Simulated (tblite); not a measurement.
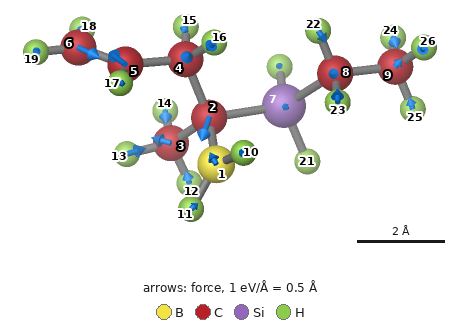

Starting geometry of C$_{7}$H$_{17}$BSi with the computed forces as blue arrows. Style: ball-and-stick. Shown at a tilt.

Method: GFN2-xTB geometry optimisation, gas phase in tblite 0.8.0. 

Q: What follows when this structure is relaxed?

A: It isn't relaxed: the largest force vector, on a C atom, is 1.76 eV/Å. The final displacements have little in common with the starting forces (cosine between the two patterns 0.18). Over 88 geometry steps the energy falls by 8.04 kcal/mol. An H atom moves most after the best rigid fit: 0.66 Å. Largest moves by element: H 0.66 Å, C 0.19 Å, B 0.08 Å, Si 0.08 Å. Some distances before and after: B–C 1.618 → 1.547 Å, C–Si 1.894 → 1.942 Å, C–H 1.125 → 1.089 Å, C–C 1.346 → 1.320 Å. Bond angles that change, for instance: B–C–C 109.7° → 115.8°, B–C–Si 106.6° → 100.9°, C–C–H 119.6° → 114.5°. Among other motions, groups turn about B–C by about 30°. Cost: 3 s on 1 thread of Intel(R) Xeon(R) Processor @ 2.50GHz, with other jobs on the host.
